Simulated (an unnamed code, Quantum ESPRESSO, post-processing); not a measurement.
# Charging Os(0001), 4 layers, one monolayer of H on top sites, part 4 of 6

Wanted: the capacitance of Os(0001), 4 layers, one monolayer of H on top sites by the effective screening medium.

Quantum ESPRESSO 7.5; plane-wave DFT, PBE, GBRV ultrasoft pseudopotentials; geometry by the unnamed code with PAW datasets.

So far. Step 6 (Self-consistent run: charge 0.0098 e): The electrode's potential over the Fermi level goes from 6.033 to 7.883 eV, the far face's from 5.402 to 5.408 eV. Step 7 (Ground state: charge 0.0195 e): The electrode's potential over the Fermi level goes from 7.883 to 9.719 eV, the far face's from 5.408 to 5.410 eV.

### Step 8. Ground state: charge 0.039 e

Contents of q5.in:

```
&control
  prefix = 'q5'
  outdir = './out'
  pseudo_dir = './pseudo'
  calculation = 'scf'
  tprnfor = .true.
/
&system
  ibrav = 0
  nat = 5
  ntyp = 2
  ecutwfc = 40
  ecutrho = 200
  occupations = 'smearing'
  smearing = 'mv'
  degauss = 0.02
  assume_isolated = 'esm'
  esm_bc = 'bc3'
  tot_charge = 0.039
/
&electrons
  conv_thr = 1e-08
  mixing_beta = 0.4
  electron_maxstep = 120
  mixing_mode = 'local-TF'
  startingpot = 'file'
/
ATOMIC_SPECIES
  Os  190.2300  os_pbe_v1.2.uspp.F.UPF
  H   1.0080  h_pbe_v1.4.uspp.F.UPF
CELL_PARAMETERS angstrom
  2.74000000001769 0.00000000000000 0.00000000000000
  1.37000000000884 2.37290960638468 0.00000000000000
  0.00000000000000 0.00000000000000 24.48969000000000
ATOMIC_POSITIONS crystal
  Os  0.666666666667 0.666666666667 -0.119650732986
  Os  0.000000000000 0.000000000000 -0.031318459286
  Os  0.666666666667 0.666666666667 0.056804528220
  Os  -0.000000000000 0.000000000000 0.144660346674
  H   -0.000000000000 0.000000000000 0.211526130347
K_POINTS automatic
  12 12 1 0 0 0
```

Command:

```console
> cp -r out/q4.save out/q5.save
> OMP_NUM_THREADS=1 mpirun -n 4 pw.x -nk 4 -in q5.in > q5.out
```

What it wrote:

```text
[banner, memory and clock lines left out]
Program PWSCF v.7.5 starts
[...]
Message from routine setup:
[...]
number of electrons       =        64.96
     number of Kohn-Sham states=           39
     kinetic-energy cutoff     =      40.0000  Ry
     charge density cutoff     =     200.0000  Ry
[...]
number of k points=    19  Marzari-Vanderbilt smearing, width (Ry)=  0.0200
[...]
Dense  grid:    51371 G-vectors     FFT dimensions: (  24,  24, 216)
[...]
The initial density is read from file :
[...]
negative rho (up, down):  5.025E-01 0.000E+00
     Starting wfcs are   53 randomized atomic wfcs
[...]
negative rho (up, down):  5.017E-01 0.000E+00
[...]
estimated scf accuracy    <       4.79488378 Ry
[...]
negative rho (up, down):  5.023E-01 0.000E+00
[...]
estimated scf accuracy    <       0.39976368 Ry
[...]
negative rho (up, down):  5.033E-01 0.000E+00
[...]
estimated scf accuracy    <       0.04116295 Ry
[...]
negative rho (up, down):  5.030E-01 0.000E+00
[...]
estimated scf accuracy    <       0.03075355 Ry
[...]
negative rho (up, down):  5.030E-01 0.000E+00
[...]
estimated scf accuracy    <       0.00261673 Ry
[...]
negative rho (up, down):  5.027E-01 0.000E+00
[...]
estimated scf accuracy    <       0.01043450 Ry
[...]
negative rho (up, down):  5.023E-01 0.000E+00
[...]
estimated scf accuracy    <       0.00270331 Ry
[...]
negative rho (up, down):  5.023E-01 0.000E+00
[...]
estimated scf accuracy    <       0.00120831 Ry
[...]
negative rho (up, down):  5.023E-01 0.000E+00
[...]
estimated scf accuracy    <       0.00113271 Ry
[...]
negative rho (up, down):  5.023E-01 0.000E+00
[...]
estimated scf accuracy    <       0.00120770 Ry
[...]
negative rho (up, down):  5.028E-01 0.000E+00
[...]
estimated scf accuracy    <       0.00074480 Ry
[...]
negative rho (up, down):  5.018E-01 0.000E+00
[...]
estimated scf accuracy    <       0.00291201 Ry
[...]
negative rho (up, down):  5.018E-01 0.000E+00
[...]
estimated scf accuracy    <       0.00263600 Ry
[...]
negative rho (up, down):  5.019E-01 0.000E+00
[...]
estimated scf accuracy    <       0.00252696 Ry
[...]
negative rho (up, down):  5.019E-01 0.000E+00
[...]
estimated scf accuracy    <       0.00178857 Ry
[...]
negative rho (up, down):  5.018E-01 0.000E+00
[...]
estimated scf accuracy    <       0.00167580 Ry
[...]
negative rho (up, down):  5.020E-01 0.000E+00
[...]
estimated scf accuracy    <       0.00064690 Ry
[...]
negative rho (up, down):  5.023E-01 0.000E+00
[...]
estimated scf accuracy    <       0.00039063 Ry
[...]
negative rho (up, down):  5.023E-01 0.000E+00
[...]
estimated scf accuracy    <       0.00010459 Ry
[...]
negative rho (up, down):  5.023E-01 0.000E+00
[...]
estimated scf accuracy    <       0.00007570 Ry
[...]
negative rho (up, down):  5.023E-01 0.000E+00
[...]
estimated scf accuracy    <       0.00003939 Ry
[...]
negative rho (up, down):  5.025E-01 0.000E+00
[...]
estimated scf accuracy    <       0.00003968 Ry
[...]
negative rho (up, down):  5.026E-01 0.000E+00
[...]
estimated scf accuracy    <       0.00001533 Ry
[...]
negative rho (up, down):  5.025E-01 0.000E+00
[...]
estimated scf accuracy    <       0.00000589 Ry
[...]
negative rho (up, down):  5.025E-01 0.000E+00
[...]
estimated scf accuracy    <       0.00000501 Ry
[...]
negative rho (up, down):  5.026E-01 0.000E+00
[...]
estimated scf accuracy    <       0.00000241 Ry
[...]
negative rho (up, down):  5.026E-01 0.000E+00
[...]
estimated scf accuracy    <       0.00000151 Ry
[...]
negative rho (up, down):  5.026E-01 0.000E+00
[...]
estimated scf accuracy    <       0.00000067 Ry
[...]
negative rho (up, down):  5.026E-01 0.000E+00
[...]
estimated scf accuracy    <       0.00000003 Ry
[...]
negative rho (up, down):  5.026E-01 0.000E+00
[...]
estimated scf accuracy    <       0.00000002 Ry
[...]
negative rho (up, down):  5.026E-01 0.000E+00
[...]
estimated scf accuracy    <       0.00000003 Ry
[...]
negative rho (up, down):  5.026E-01 0.000E+00
[...]
estimated scf accuracy    <       0.00000001 Ry
[...]
negative rho (up, down):  5.027E-01 0.000E+00
[...]
estimated scf accuracy    <       0.00000001 Ry
[...]
negative rho (up, down):  5.027E-01 0.000E+00
[...]
the Fermi energy is   -13.4202 ev
!    total energy              =    -795.30144873 Ry
     estimated scf accuracy    <          7.8E-10 Ry
     smearing contrib. (-TS)   =       0.00117579 Ry
     internal energy E=F+TS    =    -795.30262452 Ry
[...]
one-electron contribution =  -90093.24650938 Ry
     hartree contribution      =   45000.15230024 Ry
     xc contribution           =    -150.30854651 Ry
     ewald contribution        =   44448.10013113 Ry
     convergence has been achieved in  34 iterations
     negative rho (up, down):  5.027E-01 0.000E+00
[...]
Total force =     0.024740     Total SCF correction =     0.000226
[...]
```

Read from the output:

| Property | Result |
| --- | --- |
| Fermi energy | -13.42 eV |
| vacuum line at the lower end of the cell, over the Fermi level | 5.413 eV |
| slope of the potential above | 1.085 eV/Å |
| vacuum line at the upper end of the cell, over the Fermi level | 13.42 eV |

The electrode's potential over the Fermi level goes from 9.719 to 13.421 eV, the far face's from 5.410 to 5.413 eV.

Gauss's law asks for a slope of 180.95 q/A = 1.085 eV/Å in the gap; the run gives 1.085.

Each curve counts from the Fermi level of its own run.

The potential energy (potential at -0.0195 e) oscillates, so the rows of the table below give means over windows of 1.13 Å about each position, cut where the curve ends. Its maxima inside the range that stand out by 2 % of the span (Å: eV): -3.0: -10.6, -1.8: -2.81, -0.8: -11.2, 0.3: -3.00, 1.4: -11.0, 2.5: -2.91, 3.5: -10.6, 6.3: 5.42. Its minima: -3.3: -13.6, -2.5: -14.0, -1.1: -14.3, -0.3: -14.4, 1.0: -14.2, 1.8: -14.2, 3.2: -13.9, 4.0: -13.6.

The runs together. Potential energy against z; means over each step:

```
 z (Å)  potential at -0.0195 e (eV)  potential at -0.0098 e (eV)  potential at 0 e (eV)  potential at 0.0098 e (eV)  potential at 0.0195 e (eV)  potential at 0.039 e (eV)
-11.68                         5.40                         5.40                   5.40                        5.41                        5.41                       5.41
-10.55                         5.40                         5.40                   5.40                        5.41                        5.41                       5.41
 -9.42                         5.40                         5.40                   5.40                        5.41                        5.41                       5.41
 -8.29                         5.40                         5.40                   5.40                        5.41                        5.41                       5.41
 -7.16                         5.40                         5.40                   5.40                        5.41                        5.41                       5.41
 -6.03                         5.36                         5.37                   5.37                        5.37                        5.37                       5.38
 -4.90                         4.71                         4.71                   4.71                        4.72                        4.72                       4.72
 -3.77                        -5.02                        -5.01                  -5.01                       -5.01                       -5.01                      -5.00
 -2.64                        -11.2                        -11.2                  -11.2                       -11.2                       -11.2                      -11.2
 -1.51                        -8.36                        -8.36                  -8.36                       -8.35                       -8.35                      -8.35
 -0.38                        -10.9                        -10.9                  -10.9                       -10.9                       -10.9                      -10.9
  0.75                        -9.04                        -9.03                  -9.03                       -9.02                       -9.02                      -9.01
  1.88                        -9.95                        -9.95                  -9.94                       -9.94                       -9.93                      -9.93
  3.01                        -9.56                        -9.56                  -9.56                       -9.55                       -9.55                      -9.55
  4.14                        -7.60                        -7.59                  -7.58                       -7.57                       -7.56                      -7.53
  5.27                         3.19                         3.25                   3.31                        3.38                        3.44                       3.57
  6.40                         5.33                         5.59                   5.85                        6.12                        6.39                       6.94
  7.53                         4.92                         5.47                   6.03                        6.59                        7.16                       8.31
  8.66                         4.31                         5.16                   6.03                        6.91                        7.78                       9.54
  9.79                         3.70                         4.86                   6.03                        7.22                        8.39                       10.8
 10.92                         3.09                         4.55                   6.03                        7.52                        9.00                       12.0
 12.05                         2.61                         4.31                   6.03                        7.76                        9.48                       12.9
```

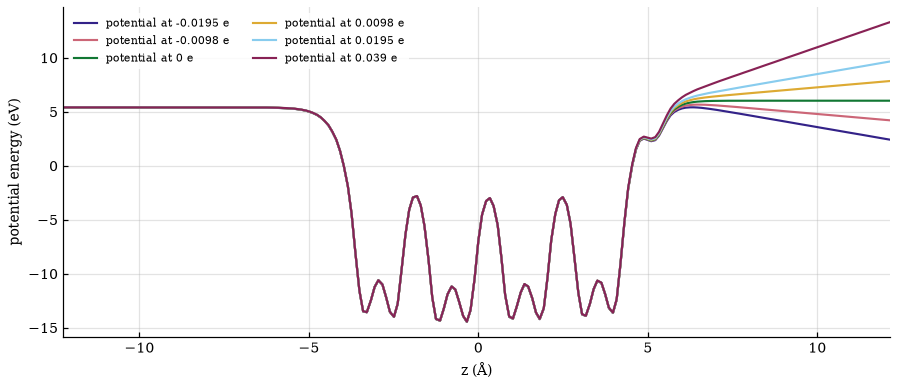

Potential energy, plotted against z.

### Step 9. Potential against charge, and the capacitance

Read from the output:

- mean capacitance (straight-line fit): 1.304 μF/cm²
- effective gap ε₀/C: 6.789 Å

The electrode's potential less the Fermi level by charge of the slab:

```
charge of the slab (1e13 e/cm²)  electrode's potential less the Fermi level (eV)
                          -3.00                                             2.37
                          -1.51                                             4.19
                           0.00                                             6.03
                           1.51                                             7.88
                           3.00                                             9.72
                           6.00                                             13.4
```

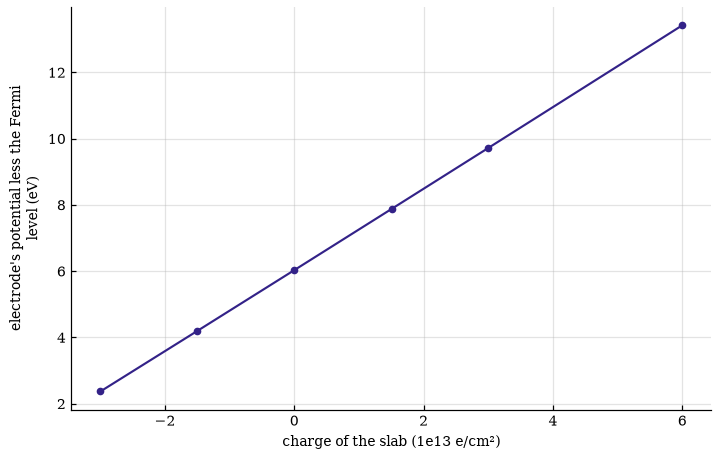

Electrode's potential less the Fermi level, plotted against charge of the slab.

Table of differential capacitance by charge of the slab:

```
charge of the slab (1e13 e/cm²)  differential capacitance (μF/cm²)
                          -2.25                               1.31
                          -0.75                               1.31
                           0.75                               1.30
                           2.25                               1.30
                           4.50                               1.30
```

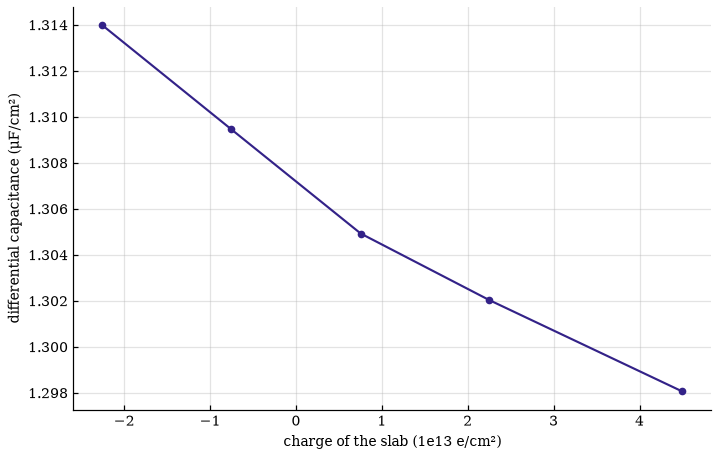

Differential capacitance against charge of the slab.

(Continued in part 5 of 6.)

[Logs are printed without paths, hosts, clocks, repeated set-up lines and the standing remarks that a program may print on its own settings, such as how far it seeks lower states.]

[Hosts, paths, dates, database ids (printed as entryN), source tags and the programs' standing remarks are cut or masked in the printed files.]

[Maps of the electrostatic potential energy from the unnamed code leave out the sawtooth potential of an applied field or a dipole correction, so their vacuum need not be flat; planar profiles and work functions include it.]
